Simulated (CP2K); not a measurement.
# Near-edge X-ray absorption of cyclopentanone by TDDFT

Aim: the absorption lines of gas-phase cyclopentanone (C K edge), atom by atom, and how they depend on functional, basis and the core-level correction.

Method: linear-response TDDFT with core-valence separation, all-electron GAPW, in CP2K 2026.2.

## 1. Set-up

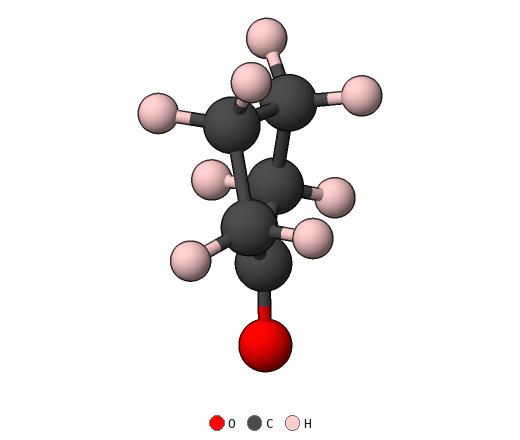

The cell as given, from a free direction (oxygen red, carbon dark grey, hydrogen pink).

Bond lengths: O1–C2 1.224 Å, C2–C3 1.507 Å, C3–C4 1.524 Å, C4–C5 1.523 Å, C2–C6 1.507 Å, C5–C6 1.523 Å, C3–H7 1.092 Å, C3–H8 1.094 Å, C4–H9 1.094 Å, C4–H10 1.097 Å, C5–H11 1.097 Å, C5–H12 1.094 Å, C6–H13 1.094 Å, C6–H14 1.092 Å. Angles: O1–C2–C3 123.9°, O1–C2–C6 123.9°, C3–C2–C6 112.2°, C2–C3–C4 101.8°, C2–C3–H7 111.4°, C2–C3–H8 109.0°, C4–C3–H7 111.9°, C4–C3–H8 111.5°, H7–C3–H8 111.0°, C3–C4–C5 104.5°, C3–C4–H9 112.1°, C3–C4–H10 110.0°, C5–C4–H9 112.4°, C5–C4–H10 109.9°.

## 2. Geometry

The start structure is a rough guess, built from the bonding pattern.

File run.inp:

```
&GLOBAL
  PROJECT mol
  RUN_TYPE GEO_OPT
  PRINT_LEVEL LOW
  PREFERRED_DIAG_LIBRARY SCALAPACK
&END GLOBAL
&MOTION
  &GEO_OPT
    OPTIMIZER BFGS
    MAX_ITER 60
    MAX_FORCE 6.0E-4
    MAX_DR 6.0E-3
    RMS_DR 3.0E-3
  &END GEO_OPT
&END MOTION
&FORCE_EVAL
  &DFT
    BASIS_SET_FILE_NAME BASIS_MOLOPT_UZH
    POTENTIAL_FILE_NAME POTENTIAL_UZH
    CHARGE 0
    &MGRID
      CUTOFF 320
      REL_CUTOFF 40
    &END MGRID
    &SCF
      EPS_SCF 1.0E-6
      MAX_SCF 60
    &END SCF
    &XC
      &XC_FUNCTIONAL PBE
      &END XC_FUNCTIONAL
    &END XC
  &END DFT
  &SUBSYS
    &CELL
      ABC 12 12 12
      PERIODIC XYZ
    &END CELL
    &TOPOLOGY
      &CENTER_COORDINATES
      &END CENTER_COORDINATES
    &END TOPOLOGY
    &COORD
      O     1.053900    2.264200   -0.409200
      C     0.544100    1.168900   -0.211200
      C     1.331000   -0.101100   -0.016400
      C     0.241800   -1.160800   -0.125200
      C    -1.006100   -0.481100    0.421900
      C    -0.942500    0.935700   -0.134400
      H     2.093400   -0.220100   -0.788900
      H     1.781700   -0.091300    0.980000
      H     0.496100   -2.070600    0.426400
      H     0.087100   -1.434300   -1.176200
      H    -0.967300   -0.456700    1.517900
      H    -1.924300   -0.997900    0.128100
      H    -1.363700    0.989200   -1.142300
      H    -1.425100    1.655900    0.529500
    &END COORD
    &KIND O
      BASIS_SET TZV2P-MOLOPT-PBE-GTH-q6
      POTENTIAL GTH-PBE-q6
    &END KIND
    &KIND C
      BASIS_SET TZV2P-MOLOPT-PBE-GTH-q4
      POTENTIAL GTH-PBE-q4
    &END KIND
    &KIND H
      BASIS_SET TZV2P-MOLOPT-PBE-GTH-q1
      POTENTIAL GTH-PBE-q1
    &END KIND
  &END SUBSYS
&END FORCE_EVAL
```

Command:

```bash
$ OMP_NUM_THREADS=2 cp2k.psmp -i run.inp -o run.out
```

Numbers of over 12 decimals in the logs are rounded to 6 here.

Output:

```text
 [... set-up and first SCF ...]
    14 DIIS/Diag.  0.16E-05    1.0     0.00000080       -49.2208521521 -1.49E-12
  *** SCF run converged in    14 steps ***
  Electronic density on regular grids:        -33.9999999914        0.0000000086
  Core density on regular grids:               33.9999999976       -0.0000000024
  Total charge density on r-space grids:        0.0000000062
  Total charge density g-space grids:           0.0000000062
  Overlap energy of the core charge distribution:               2.68084e-06
[...]
Total charge density on r-space grids:        0.0000000322
  Total charge density g-space grids:           0.0000000322
  Overlap energy of the core charge distribution:               2.38485e-06
  Self energy of the core charge distribution:               -119.450676
  Core Hamiltonian energy:                                     36.719960
  Hartree energy:                                              48.605367
  Exchange-correlation energy:                                -15.100320
  Total energy:                                               -49.225667
 ENERGY| Total FORCE_EVAL ( QS ) energy [hartree]            -49.225667
```

The job ended after 2.7 min (2 threads of Arm Neoverse V2, shared host; peak memory 1 GiB).

The optimisation converged. Bond lengths (Å): O1–C2 1.220, C2–C3 1.531, C2–C6 1.531, C3–C4 1.536, C4–C5 1.546, C5–C6 1.535, C–H 1.097 to 1.103.

## 3. C K edge, PBEh(45%), aug-cc-pVDZ

One atom of each bonding pattern is excited: C2 (bonded to 2 C and O), C3 (bonded to 2 C and 2 H), counted 2 times and C4 (bonded to 2 C and 2 H), counted 2 times.

File run.inp:

```
&GLOBAL
  PROJECT mol
  RUN_TYPE ENERGY
  PRINT_LEVEL LOW
  PREFERRED_DIAG_LIBRARY SCALAPACK
&END GLOBAL
&FORCE_EVAL
  &DFT
    BASIS_SET_FILE_NAME EMSL_BASIS_SETS
    POTENTIAL_FILE_NAME POTENTIAL
    AUTO_BASIS RI_XAS MEDIUM
    CHARGE 0
    &MGRID
      CUTOFF 300
      REL_CUTOFF 50
      NGRIDS 5
    &END MGRID
    &QS
      METHOD GAPW
    &END QS
    &POISSON
      PERIODIC NONE
      PSOLVER WAVELET
    &END POISSON
    &SCF
      SCF_GUESS ATOMIC
      EPS_SCF 1.0E-07
      MAX_SCF 60
    &END SCF
    &XC
      &XC_FUNCTIONAL
        &HYB_GGA_XC_PBEH
          _BETA 0.45
        &END HYB_GGA_XC_PBEH
      &END XC_FUNCTIONAL
      &HF
        FRACTION 0.45
        &MEMORY
          MAX_MEMORY 6000
        &END MEMORY
      &END HF
    &END XC
    &XAS_TDP
      &DONOR_STATES
        DEFINE_EXCITED BY_INDEX
        ATOM_LIST 2 3 4
        STATE_TYPES 1s 1s 1s
        N_SEARCH 6
        LOCALIZE
      &END DONOR_STATES
      TAMM_DANCOFF T
      N_EXCITED 30
      GRID C 150 200
      &KERNEL
        RI_REGION 3
        &XC_FUNCTIONAL
          &HYB_GGA_XC_PBEH
            _BETA 0.45
          &END HYB_GGA_XC_PBEH
        &END XC_FUNCTIONAL
        &EXACT_EXCHANGE
          FRACTION 0.45
        &END EXACT_EXCHANGE
      &END KERNEL
    &END XAS_TDP
    &LOCALIZE
    &END LOCALIZE
  &END DFT
  &SUBSYS
    &CELL
      ABC 13 13 13
      PERIODIC NONE
    &END CELL
    &TOPOLOGY
      &CENTER_COORDINATES
      &END CENTER_COORDINATES
    &END TOPOLOGY
    &COORD
      O     1.104271    2.293343   -0.405171
      C     0.580792    1.207612   -0.214615
      C     1.318711   -0.122635   -0.041061
      C     0.223660   -1.195747   -0.126074
      C    -1.035717   -0.488974    0.426733
      C    -0.923545    0.945551   -0.108573
      H     2.135938   -0.215701   -0.766813
      H     1.783004   -0.104318    0.959603
      H     0.470036   -2.111735    0.425114
      H     0.059602   -1.481999   -1.175990
      H    -1.002906   -0.480826    1.527024
      H    -1.965665   -0.991629    0.133601
      H    -1.336234    1.026525   -1.128323
      H    -1.411949    1.720533    0.494547
    &END COORD
    &KIND O
      BASIS_SET aug-cc-pVDZ
      POTENTIAL ALL
    &END KIND
    &KIND C
      BASIS_SET aug-cc-pVDZ
      POTENTIAL ALL
    &END KIND
    &KIND H
      BASIS_SET aug-cc-pVDZ
      POTENTIAL ALL
    &END KIND
  &END SUBSYS
&END FORCE_EVAL
```

Output:

```text
[banner, memory and clock lines left out]
 [... set-up lines ...]
 [... banner ...]
 TOTAL NUMBERS AND MAXIMUM NUMBERS
  Total number of            - Atomic kinds:                                   3
                             - Atoms:                                         14
                             - Shell sets:                                    88
                             - Shells:                                        94
                             - Primitive Cartesian functions:                158
                             - Cartesian basis functions:                    222
                             - Spherical basis functions:                    210
  Maximum angular momentum of the orbital basis functions:                     2
 SCF PARAMETERS         Density guess:                                    ATOMIC
                        max_scf:                                              60
                        max_scf_history:                                       0
                        max_diis:                                              4
                        eps_scf:                                        1.00E-07
                        eps_scf_history:                                0.00E+00
                        eps_diis:                                       1.00E-01
                        eps_eigval:                                     1.00E-05
                        level_shift [a.u.]:                             0.000000
                        Mixing method:                           DIRECT_P_MIXING
                        No outer SCF
 Extrapolation method: initial_guess
 Number of electrons:                                                         46
 Number of occupied orbitals:                                                 23
 Number of molecular orbitals:                                                23
 Number of orbital functions:                                                210
 Number of independent orbital functions:                                    210
 SCF WAVEFUNCTION OPTIMIZATION
  Step     Update method      Time    Convergence         Total energy    Change
     1 P_Mix/Diag. 0.40E+00   17.1     0.50227883      -272.0539767655 -2.72E+02
     2 P_Mix/Diag. 0.40E+00    3.3     0.27546543      -271.1140197550  9.40E-01
     3 P_Mix/Diag. 0.40E+00    3.2     0.16324168      -270.7037804321  4.10E-01
     4 P_Mix/Diag. 0.40E+00    3.2     0.10788051      -270.5165092129  1.87E-01
     5 P_Mix/Diag. 0.40E+00    3.2     0.07492524      -270.4259912959  9.05E-02
     6 DIIS/Diag.  0.46E-02    3.1     0.06151762      -270.3797738141  4.62E-02
     7 DIIS/Diag.  0.17E-02    3.2     0.00004284      -270.3224769325  5.73E-02
     8 DIIS/Diag.  0.16E-02    3.2     0.00470804      -270.3224771388 -2.06E-07
     9 DIIS/Diag.  0.34E-02    3.2     0.00102974      -270.3224823196 -5.18E-06
    10 DIIS/Diag.  0.32E-03    3.2     0.00039443      -270.3224851868 -2.87E-06
    11 DIIS/Diag.  0.11E-03    3.1     0.00010344      -270.3224853347 -1.48E-07
    12 DIIS/Diag.  0.50E-04    3.2     0.00003166      -270.3224853496 -1.50E-08
    13 DIIS/Diag.  0.58E-05    3.2     0.00000518      -270.3224853509 -1.32E-09
    14 DIIS/Diag.  0.97E-05    3.2     0.00000462      -270.3224853510 -2.59E-11
    15 DIIS/Diag.  0.89E-05    3.2     0.00000242      -270.3224853510 -1.60E-11
    16 DIIS/Diag.  0.61E-06    3.2     0.00000036      -270.3224853510 -2.03E-11
    17 DIIS/Diag.  0.57E-06    3.2     0.00000037      -270.3224853510 -9.66E-13
    18 DIIS/Diag.  0.14E-06    3.2     0.00000012      -270.3224853510  0.00E+00
    19 DIIS/Diag.  0.68E-07    3.1     0.00000005      -270.3224853510 -1.71E-13
  *** SCF run converged in    19 steps ***
  Electronic density on regular grids:        -34.7970292872       11.2029707128
  Core density on regular grids:               46.0000000000       -0.0000000000
  Hard and soft densities (Lebedev):         -240.0564810365     -228.8535098858
  Total Rho_soft + Rho1_hard - Rho1_soft      -46.0000004379
  Total charge density (r-space):              -0.0000004379
  Total Rho_soft + Rho0_soft (g-space):        -0.0000005188
  Overlap energy of the core charge distribution:               7.22282e-06
  Self energy of the core charge distribution:               -229.757645
  Core Hamiltonian energy:                                    -39.238912
  Hartree energy:                                              85.113292
  Exchange-correlation energy:                                 -9.223257
  Hartree-Fock Exchange energy:                               -16.644921
  GAPW| Exc from hard and soft atomic rho1:                   -12.559875
  GAPW| local Eh = 1 center integrals:                        -48.011174
  Total energy:                                              -270.322485
  !===========================================================================!
  !                              XAS TDP                                      !
  !    Starting TDDFPT driven X-rays absorption spectroscopy calculations     !
  !===========================================================================!
  # Create and initialize the XAS_TDP environment
 LOCALIZE| The spread relative to a set of orbitals is computed
 LOCALIZE| Orbitals to be localized: Those with index between          1 and        6
 LOCALIZE| Spread defined by the Berry phase operator
 LOCALIZE| Optimal unitary transformation generated by Jacobi algorithm
  XAS_TDP| Reference calculation: Restricted Closed-Shell Kohn-Sham
  XAS_TDP| Tamm-Dancoff Approximation (TDA): On
  XAS_TDP| Transition Dipole Representation: VELOCITY
  XAS_TDP| EPS_PGF_XAS: 1.0E-05 (= EPS_PGF_ORB)
  XAS_TDP| EPS_FILTER: 1.0E-10
  XAS_TDP| Radial Grid(s) Info: Kind,  na,  nr
                                   C, 150, 200
  XAS_TDP| RI Region's Radius:  3.00 Ang
  XAS_TDP| XC Kernel Functional(s) used for the kernel:
 [... set-up lines ...]
  XAS_TDP| Exact Exchange Kernel: Yes
  EXACT_EXCHANGE| Scale: 0.450
  EXACT_EXCHANGE| Potential : Coulomb
  EXACT_EXCHANGE| EPS_SCREENING: 1.0E-08
  XAS_TDP| Overlap matrix occupation:  1.00
  # Localizing core orbitals for better identification
    Spread Functional     sum_in -w_i ln(|z_in|^2)    sum_in w_i(1-|z_in|^2)
                          sum_in w_i(1-|z_in|^2)/n
    Initial Spread (Berry) :                 8.2656119506        7.9891282128
                                             1.3315213688
    Localization by iterative Jacobi rotation
    Localization  for spin   1 converged in      3 iterations
    Spread Functional     sum_in -w_i ln(|z_in|^2)    sum_in w_i(1-|z_in|^2)
                          sum_in w_i(1-|z_in|^2)/n
    Total Spread (Berry) :                   0.5455442898        0.5449855461
                                             0.0908309243
  # Diagonalize localized MOs wrt the KS matrix in the subspace of each excited
    atom for better donor state identification.
  # Assign the relevant subset of the    6  lowest energy MOs to excited atoms
                    Associated    Associated        Distance to   MO spread (Ang^2)
  Spin  MO index    atom index     atom kind    MO center (Ang)   -w_i ln(|z_ij|^2)
     1         2             2             C          1.042E-04           2.755E-02
     1         4             4             C          1.027E-05           2.756E-02
     1         6             3             C          1.195E-05           2.756E-02
  # Integrating the xc kernel on the atomic grids ...
      Excited atom, natoms in RI_REGION:
                 2                   12
                 3                   11
                 4                   12
  # Computing the RI 3-center Coulomb integrals ...
  # Computing the RI 3-center Exchange integrals for batch    1(/   2) of 2 atoms of kind: C
  # Start of calculations for donor state of type 1s for atom   3 of kind C
    The following localized MO(s) have been associated with the donor state(s)
    based on the overlap with the components of a minimal STO basis:
                                             Spin   MO index     overlap(sum)
                                                1          6          0.99021
    The next best overlap for spin 1 is 0.00000 for MO with index    1
    Mulliken population analysis retricted to the associated MO(s) yields:
                                                  Spin  MO index     charge
                                                     1         6      0.990
    Calculations done:
    First singlet XAS excitation energy (eV):                282.859950
  # Start of calculations for donor state of type 1s for atom   4 of kind C
    The following localized MO(s) have been associated with the donor state(s)
    based on the overlap with the components of a minimal STO basis:
                                             Spin   MO index     overlap(sum)
                                                1          4          0.99100
    The next best overlap for spin 1 is 0.00000 for MO with index    1
    Mulliken population analysis retricted to the associated MO(s) yields:
                                                  Spin  MO index     charge
                                                     1         4      0.991
    Calculations done:
    First singlet XAS excitation energy (eV):                283.796316
  # Computing the RI 3-center Exchange integrals for batch    2(/   2) of 1 atoms of kind: C
  # Start of calculations for donor state of type 1s for atom   2 of kind C
    The following localized MO(s) have been associated with the donor state(s)
    based on the overlap with the components of a minimal STO basis:
                                             Spin   MO index     overlap(sum)
                                                1          2          0.99554
    The next best overlap for spin 1 is 0.00000 for MO with index    1
    Mulliken population analysis retricted to the associated MO(s) yields:
                                                  Spin  MO index     charge
                                                     1         2      0.996
    Calculations done:
    First singlet XAS excitation energy (eV):                281.787790
  !===========================================================================!
  !     End of TDDFPT driven X-rays absorption spectroscopy calculations      !
  !===========================================================================!
 ENERGY| Total FORCE_EVAL ( QS ) energy [hartree]           -270.322485
```

Run time: 89 s. Hardware: 2 threads; peak memory 2.3 GiB; 2.7 min of CPU time.

210 basis functions. The leading line of an atom is its first one with 35 % of the strongest within 2.5 eV of its lowest line over the strength cut. The first lines with a strength over 0.0015, states within 0.01 eV together:

```csv
atom,energy (eV),states,"strength, one atom"
C2 (bonded to 2 C and O),281.79,1,0.0707
,288.19,1,0.0015
,288.31,1,0.0045
,288.57,1,0.0040
,289.22,1,0.0269
,289.69,2,0.0079
,289.90,1,0.0028
"C3 (bonded to 2 C and 2 H), 2 alike",284.04,1,0.0089
,284.74,1,0.0162
,285.05,1,0.0043
,285.69,1,0.0062
,285.87,1,0.0042
,285.95,1,0.0026
,286.28,1,0.0030
"C4 (bonded to 2 C and 2 H), 2 alike",283.80,1,0.0046
,283.95,1,0.0088
,284.62,1,0.0173
,285.07,1,0.0022
,285.80,1,0.0026
,285.93,1,0.0021
,286.24,1,0.0044
```

On this uncorrected scale the thresholds (GW2X ionisation energy less its shift, from the run below) lie at C2 288.5, C3 286.1 and C4 286.2 eV; lines above them are discretised continuum.

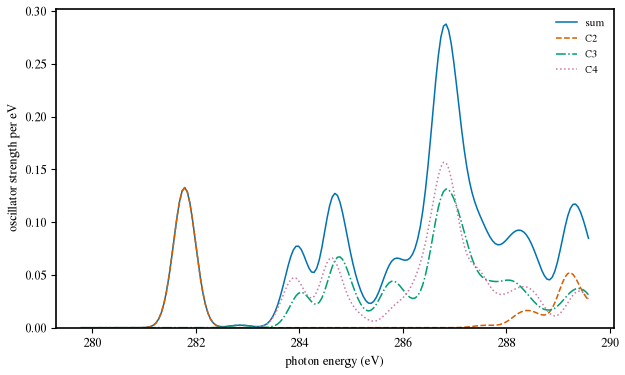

The C K spectrum of all atoms, Gaussian full width 0.5 eV.

[end of part 1 of 3]

[Banner, clock and machine lines of the logs are left out without a mark of their own.]

[Logs are printed without paths, hosts, clocks, repeated set-up lines and the standing remarks that a program may print on its own settings, such as how far it seeks lower states.]

[Hosts, paths, dates, database ids (printed as entryN), source tags and the programs' standing remarks are cut or masked in the printed files.]
